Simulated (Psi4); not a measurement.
# Single-point calculation of SiNH₄

SiNH₄, multiplicity 4, SMILES [NH][SiH3], computed with M06-L/def2-TZVP, UKS (Psi4 1.11).

The geometry is that of the parent species in another charge or spin state. The geometry comes from this level: PBE0-D4/def2-TZVP.

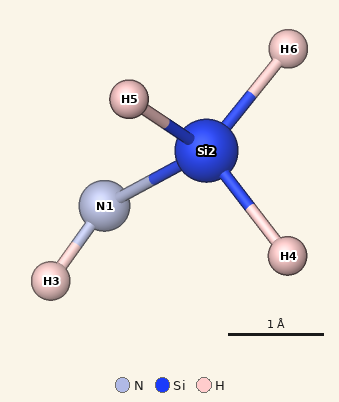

Fig. 1: The structure (ball-and-stick view, seen at a tilt; atoms are numbered from 1 in the order of the input). Bond lengths as drawn: H–N 1.02 Å, H–Si 1.48 to 1.49 Å and N–Si 1.75 Å.

### Summary

- outcome: converged
- total energy: −346.368844 hartree
- basis functions: 92
- ⟨S²⟩: 3.761
- dipole moment: 1.17 D
- hardware: 1 thread of AMD EPYC (Zen 3), 176 GiB of memory available, shared host
- wall time: 72 s
- peak memory: 1.3 GiB

### The input (calc.py)
```python
import psi4

psi4.set_memory('2200 MB')
psi4.set_num_threads(1)
psi4.set_output_file('output.dat', False)

mol = psi4.geometry("""
0 4
N      0.592100    -0.835200     0.909500
Si    -0.203700     0.347600    -0.110000
H      0.922800    -1.640700     0.372700
H     -1.310600    -0.282300    -0.885500
H      0.789500     0.911800    -1.068900
H     -0.748100     1.434800     0.736200
symmetry c1
""")

options = {'reference': 'uks', 'puream': True, 'e_convergence': 1e-09, 'd_convergence': 1e-08, 'scf_type': 'pk', 'dft_radial_points': 99, 'dft_spherical_points': 590, 'maxiter': 100}
psi4.set_options(options)

E, wfn = psi4.energy("m06-l/def2-TZVP", molecule=mol, return_wfn=True)
psi4.oeprop(wfn, "MAYER_INDICES", "LOWDIN_CHARGES", "DIPOLE", title="M06-L")
print('E =', round(E, 9))
```

Launched with:
```bash
python calc.py
```

### Log
```
Psi4 1.11 release

   => Loading Basis Set <=

    Name: DEF2-TZVP
    Role: ORBITAL
    Keyword: BASIS

         ---------------------------------------------------------
                                   SCF
                              UKS Reference
                        1 Threads,   2098 MiB Core
         ---------------------------------------------------------

  ==> Geometry <==

    Molecular point group: c1
    Full point group: C1

    Geometry (in Angstrom), charge = 0, multiplicity = 4:

       Center              X                  Y                   Z               Mass
    ------------   -----------------  -----------------  -----------------  -----------------
         N            0.543346551191    -0.801650132055     0.718107500861    14.003074004430
         SI          -0.252453448809     0.381149867945    -0.301392499139    27.976926534650
         H            0.874046551191    -1.607150132055     0.181307500861     1.007825032230
         H           -1.359353448809    -0.248750132055    -1.076892499139     1.007825032230
         H            0.740746551191     0.945349867945    -1.260292499139     1.007825032230
         H           -0.796853448809     1.468349867945     0.544807500861     1.007825032230

  Running in c1 symmetry.

  Rotational constants: A =      2.49779  B =      0.44813  C =      0.43841 [cm^-1]
  Rotational constants: A =  74881.95126  B =  13434.67642  C =  13143.31197 [MHz]
  Nuclear repulsion =   56.674425113493072

  Charge       = 0
  Multiplicity = 4
  Electrons    = 25
  Nalpha       = 14
  Nbeta        = 11

  ==> Algorithm <==

  SCF Algorithm Type is PK.
  DIIS enabled.
  MOM disabled.
  Fractional occupation disabled.
  Guess Type is SAD.
  Energy threshold   = 1.00e-09
  Density threshold  = 1.00e-08
  Integral threshold = 1.00e-12

  ==> Primary Basis <==

  Basis Set: DEF2-TZVP
    Blend: DEF2-TZVP
    Number of shells: 40
    Number of basis functions: 92
    Number of Cartesian functions: 102
    Spherical Harmonics?: true
    Max angular momentum: 3

  ==> DFT Potential <==

   => LibXC <=

    Version 7.1.2

   => Composite Functional: M06-L <=

    M06-L Meta-GGA XC Functional

    Deriv               =              1
    GGA                 =           TRUE
    Meta                =           TRUE

    Exchange Hybrid     =          FALSE
    MP2 Hybrid          =          FALSE

   => Exchange Functionals <=

    1.0000   XC_MGGA_X_M06_L

   => Correlation Functionals <=

    1.0000   XC_MGGA_C_M06_L

   => LibXC Density Thresholds  <==

    XC_MGGA_C_M06_L:  1.00E-12
    XC_MGGA_X_M06_L:  1.00E-15

   => Molecular Quadrature <=

    Radial Scheme          =       TREUTLER
    Pruning Scheme         =           NONE
    Nuclear Scheme         =       TREUTLER

    Blocking Scheme        =         OCTREE
    BS radius alpha        =              1
    Pruning alpha          =              1
    Radial Points          =             99
    Spherical Points       =            590
    Total Points           =         336197
    Total Blocks           =           2424
    Max Points             =            256
    Max Functions          =             91
    Weights Tolerance      =       1.00E-15

  ==> Integral Setup <==

  Using in-core PK algorithm.
   Calculation information:
      Number of atoms:                   6
      Number of AO shells:              40
      Number of primitives:             71
      Number of atomic orbitals:       102
      Number of basis functions:        92

      Integral cutoff                 1.00e-12
      Number of threads:                 1

  Performing in-core PK
  Using 18305562 doubles for integral storage.
  We computed 327622 shell quartets total.
  Whereas there are 336610 unique shell quartets.

  ==> DiskJK: Disk-Based J/K Matrices <==

    J tasked:                  Yes
    K tasked:                   No
    wK tasked:                  No
    Memory [MiB]:              546
    Schwarz Cutoff:          1E-12

  Cached 50.0% of DFT collocation blocks in 0.948 [GiB].

  Minimum eigenvalue in the overlap matrix is 2.3936868669E-03.
  Reciprocal condition number of the overlap matrix is 4.3375184439E-04.
    Using symmetric orthogonalization.

  ==> Pre-Iterations <==

  SCF Guess: Superposition of Atomic Densities via on-the-fly atomic UHF (no occupation information).

   -------------------------
    Irrep   Nso     Nmo
   -------------------------
     A         92      92
   -------------------------
    Total      92      92
   -------------------------

  ==> Iterations <==

                        Total Energy        Delta E     RMS |[F,P]|

   @UKS iter SAD:  -346.04851168069320   -3.46049e+02   0.00000e+00
   @UKS iter   1:  -346.18240766013696   -1.33896e-01   6.64846e-03 ADIIS/DIIS
   @UKS iter   2:  -345.78066488837658    4.01743e-01   1.05230e-02 ADIIS/DIIS
   @UKS iter   3:  -346.21806515152298   -4.37400e-01   4.64425e-03 ADIIS/DIIS
   @UKS iter   4:  -346.33438135230222   -1.16316e-01   2.23966e-03 ADIIS/DIIS
   @UKS iter   5:  -346.36553053503701   -3.11492e-02   7.29224e-04 ADIIS/DIIS
   @UKS iter   6:  -346.36788832909741   -2.35779e-03   3.46357e-04 ADIIS/DIIS
   @UKS iter   7:  -346.36874680635810   -8.58477e-04   1.14430e-04 ADIIS/DIIS
   @UKS iter   8:  -346.36881961992884   -7.28136e-05   5.59897e-05 DIIS
   @UKS iter   9:  -346.36884065262285   -2.10327e-05   1.94898e-05 DIIS
   @UKS iter  10:  -346.36884185304541   -1.20042e-06   1.50929e-05 DIIS
   @UKS iter  11:  -346.36884362300680   -1.76996e-06   3.46354e-06 DIIS
   @UKS iter  12:  -346.36884369918204   -7.61752e-08   8.65042e-07 DIIS
   @UKS iter  13:  -346.36884370532681   -6.14477e-09   3.70779e-07 DIIS
   @UKS iter  14:  -346.36884370632998   -1.00317e-09   1.61515e-07 DIIS
   @UKS iter  15:  -346.36884370655292   -2.22940e-10   5.27875e-08 DIIS
   @UKS iter  16:  -346.36884370657100   -1.80762e-11   3.45139e-08 DIIS
   @UKS iter  17:  -346.36884370658129   -1.02887e-11   9.53964e-09 DIIS
  Energy and wave function converged.

  ==> Post-Iterations <==

   Electrons on quadrature grid:
      Nalpha   =   14.0000002823 ; deviation = 2.823e-07
      Nbeta    =   11.0000000279 ; deviation = 2.790e-08
      Ntotal   =   25.0000003102 ; deviation = 3.102e-07

   @Spin Contamination Metric:   1.138278656E-02
   @S^2 Expected:                3.750000000E+00
   @S^2 Observed:                3.761382787E+00
   @S   Expected:                1.500000000E+00
   @S   Observed:                1.500000000E+00

    Orbital Energies [Eh]
    ---------------------

    Alpha Occupied:

       1A    -65.852175     2A    -14.319303     3A     -5.269322
       4A     -3.580186     5A     -3.577542     6A     -3.576922
       7A     -0.929914     8A     -0.560555     9A     -0.486139
      10A     -0.419635    11A     -0.414981    12A     -0.340261
      13A     -0.337328    14A     -0.053177

    Alpha Virtual:

      15A      0.014764    16A      0.027270    17A      0.033184
      18A      0.059186    19A      0.166040    20A      0.167831
      21A      0.172342    22A      0.187226    23A      0.210503
      24A      0.229215    25A      0.282240    26A      0.286780
      27A      0.319483    28A      0.378950    29A      0.380166
      30A      0.409992    31A      0.420848    32A      0.496999
      33A      0.502779    34A      0.565099    35A      0.602619
      36A      0.828747    37A      0.832386    38A      0.872857
      39A      0.904441    40A      0.946403    41A      0.967709
      42A      0.984131    43A      1.024353    44A      1.052830
      45A      1.067563    46A      1.104687    47A      1.112388
      48A      1.221231    49A      1.245395    50A      1.350452
      51A      1.375912    52A      1.466000    53A      1.509536
      54A      1.528074    55A      1.586594    56A      1.849871
      57A      1.889410    58A      1.896115    59A      1.928604
      60A      1.944082    61A      1.991088    62A      2.038449
      63A      2.065329    64A      2.097412    65A      2.137463
      66A      2.190519    67A      2.298303    68A      2.443892
      69A      2.465095    70A      2.544666    71A      2.626362
      72A      2.812846    73A      2.900206    74A      2.940636
      75A      3.130484    76A      3.865330    77A      3.878110
      78A      3.978568    79A      4.063132    80A      4.202304
      81A      4.311241    82A      4.484756    83A      4.576083
      84A      4.700203    85A      4.802006    86A      4.915870
      87A      5.552192    88A      6.175263    89A      6.193647
      90A      6.534718    91A     11.053064    92A     31.549037

    Beta Occupied:

       1A    -65.850900     2A    -14.281370     3A     -5.268313
       4A     -3.577169     5A     -3.576845     6A     -3.576126
       7A     -0.805863     8A     -0.525327     9A     -0.426847
      10A     -0.344625    11A     -0.334857

    Beta Virtual:

      12A     -0.269608    13A     -0.223687    14A     -0.018877
      15A      0.029443    16A      0.042800    17A      0.056616
      18A      0.065759    19A      0.152556    20A      0.159887
      21A      0.184664    22A      0.212796    23A      0.219188
      24A      0.233768    25A      0.274301    26A      0.281486
      27A      0.316579    28A      0.384394    29A      0.392804
      30A      0.415187    31A      0.452724    32A      0.492098
      33A      0.510268    34A      0.577044    35A      0.592942
      36A      0.845450    37A      0.857470    38A      0.873817
      39A      0.930742    40A      0.947927    41A      0.976596
      42A      0.991198    43A      1.019622    44A      1.070463
      45A      1.086068    46A      1.120829    47A      1.128170
      48A      1.236766    49A      1.268799    50A      1.345984
      51A      1.376269    52A      1.494800    53A      1.512141
      54A      1.571020    55A      1.586827    56A      1.850821
      57A      1.889820    58A      1.892169    59A      1.916624
      60A      1.955064    61A      2.011392    62A      2.041145
      63A      2.080517    64A      2.107438    65A      2.204200
      66A      2.218752    67A      2.300863    68A      2.428464
      69A      2.446293    70A      2.516520    71A      2.631300
      72A      2.832198    73A      2.907929    74A      2.940725
      75A      3.145566    76A      4.020789    77A      4.033831
      78A      4.112210    79A      4.164834    80A      4.250773
      81A      4.350148    82A      4.636649    83A      4.719618
      84A      4.846170    85A      4.850935    86A      5.029196
      87A      5.362174    88A      6.172902    89A      6.194005
      90A      6.545201    91A     11.056569    92A     31.534716

    Final Occupation by Irrep:
              A
    DOCC [    11 ]
    SOCC [     3 ]
    NA   [    14 ]
    NB   [    11 ]

  @UKS Final Energy:  -346.36884370658129

   => Energetics <=

    Nuclear Repulsion Energy =             56.6744251134930721
    One-Electron Energy =                -589.2087094636290203
    Two-Electron Energy =                 215.3567390640936878
    DFT Exchange-Correlation Energy =     -29.1912984205389776
    Empirical Dispersion Energy =           0.0000000000000000
    VV10 Nonlocal Energy =                  0.0000000000000000
    Total Energy =                       -346.3688437065812877

  UHF NO Occupations:
  HONO-2 :   12  A 1.0000000
  HONO-1 :   13  A 1.0000000
  HONO-0 :   14  A 1.0000000
  LUNO+0 :   15  A 0.0021887
  LUNO+1 :   16  A 0.0013751
  LUNO+2 :   17  A 0.0012290
  LUNO+3 :   18  A 0.0005538

Computation Completed

Properties will be evaluated at   0.000000,   0.000000,   0.000000 [a0]

Properties computed using the SCF density matrix

 Multipole Moments:

 ------------------------------------------------------------------------------------
     Multipole            Electronic (a.u.)      Nuclear  (a.u.)        Total (a.u.)
 ------------------------------------------------------------------------------------

 L = 1.  Multiply by 2.5417464519 to convert [e a0] to [Debye]
 Dipole X            :          0.6925484           -0.5146409            0.1779076
 Dipole Y            :         -0.7569773            0.5335579           -0.2234193
 Dipole Z            :          1.8787114           -1.5189854            0.3597259
 Magnitude           :                                                    0.4593147

 ------------------------------------------------------------------------------------

	total time  =         71 seconds =       1.18 minutes

Properties will be evaluated at   0.000000,   0.000000,   0.000000 [a0]

Properties computed using the M06-L density matrix

 Multipole Moments:

 ------------------------------------------------------------------------------------
     Multipole            Electronic (a.u.)      Nuclear  (a.u.)        Total (a.u.)
 ------------------------------------------------------------------------------------

 L = 1.  Multiply by 2.5417464519 to convert [e a0] to [Debye]
 Dipole X            :          0.6925484           -0.5146409            0.1779076
 Dipole Y            :         -0.7569773            0.5335579           -0.2234193
 Dipole Z            :          1.8787114           -1.5189854            0.3597259
 Magnitude           :                                                    0.4593147

 ------------------------------------------------------------------------------------
  Lowdin Charges: (a.u.)
   Center  Symbol    Alpha    Beta     Spin     Total
       1     N     4.23742  2.56783  1.66959  0.19474
       2    SI     7.51958  6.66009  0.85949 -0.17968
       3     H     0.64508  0.38620  0.25887 -0.03128
       4     H     0.53725  0.44122  0.09603  0.02153
       5     H     0.53744  0.44491  0.09254  0.01765
       6     H     0.52322  0.49975  0.02347 -0.02297

  Total alpha = 14.00000, Total beta = 11.00000, Total charge = -0.00000

  Mayer Bond Indices:

  Total Bond Index:
  Irrep: 1 Size: 6 x 6

                 1                   2                   3                   4                   5

    1     0.00000000000000     0.33821096379879     0.48266063264601     0.08080080027685     0.07891210177022
    2     0.33821096379879     0.00000000000000     0.68765766952882     0.87328684332150     0.87480716430037
    3     0.48266063264601     0.68765766952882     0.00000000000000     0.00861192972966     0.00884805699608
    4     0.08080080027685     0.87328684332150     0.00861192972966     0.00000000000000     0.00563700583838
    5     0.07891210177022     0.87480716430037     0.00884805699608     0.00563700583838     0.00000000000000
    6     0.04171509085718     0.92587765196346     0.01377200621233    -0.00067582289866    -0.00065936205701

                 6

    1     0.04171509085718
    2     0.92587765196346
    3     0.01377200621233
    4    -0.00067582289866
    5    -0.00065936205701
    6     0.00000000000000

  Alpha Contribution:
  Irrep: 1 Size: 6 x 6

                 1                   2                   3                   4                   5

    1     0.00000000000000    -0.11280652548028     0.04998689748421    -0.00341315949567    -0.00412274808334
    2    -0.11280652548028     0.00000000000000     0.67654636084014     0.48449811424083     0.48283180273882
    3     0.04998689748421     0.67654636084014     0.00000000000000     0.00665697139710     0.00706336184502
    4    -0.00341315949567     0.48449811424083     0.00665697139710     0.00000000000000     0.00222015442472
    5    -0.00412274808334     0.48283180273882     0.00706336184502     0.00222015442472     0.00000000000000
    6    -0.00422495033599     0.47602687588969     0.01285149883302     0.00213073739827     0.00215645906436

                 6

    1    -0.00422495033599
    2     0.47602687588969
    3     0.01285149883302
    4     0.00213073739827
    5     0.00215645906436
    6     0.00000000000000

  Beta Contribution:
  Irrep: 1 Size: 6 x 6

                 1                   2                   3                   4                   5

    1     0.00000000000000     0.45101748927907     0.43267373516180     0.08421395977252     0.08303484985356
    2     0.45101748927907     0.00000000000000     0.01111130868869     0.38878872908068     0.39197536156155
    3     0.43267373516180     0.01111130868869     0.00000000000000     0.00195495833256     0.00178469515106
    4     0.08421395977252     0.38878872908068     0.00195495833256     0.00000000000000     0.00341685141366
    5     0.08303484985356     0.39197536156155     0.00178469515106     0.00341685141366     0.00000000000000
    6     0.04594004119317     0.44985077607377     0.00092050737931    -0.00280656029693    -0.00281582112137

                 6

    1     0.04594004119317
    2     0.44985077607377
    3     0.00092050737931
    4    -0.00280656029693
    5    -0.00281582112137
    6     0.00000000000000

  Atomic Valences:

 #  #
 Irrep: 1
      1:    1.022299589349056
      2:    3.699840292912953
      3:    1.201550295112903
      4:    0.967660756267740
      5:    0.967544966848041
      6:    0.980029564077297
```

### Standard output
```
E = -346.368843707
```

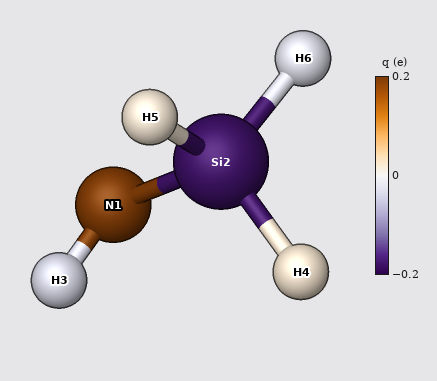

Fig. 2: Löwdin charges, as the colour of each atom (ball-and-stick view, seen at a tilt; atoms are numbered from 1 in the order of the input). By element: N +0.19, Si −0.18 and H −0.03 to +0.02 e.
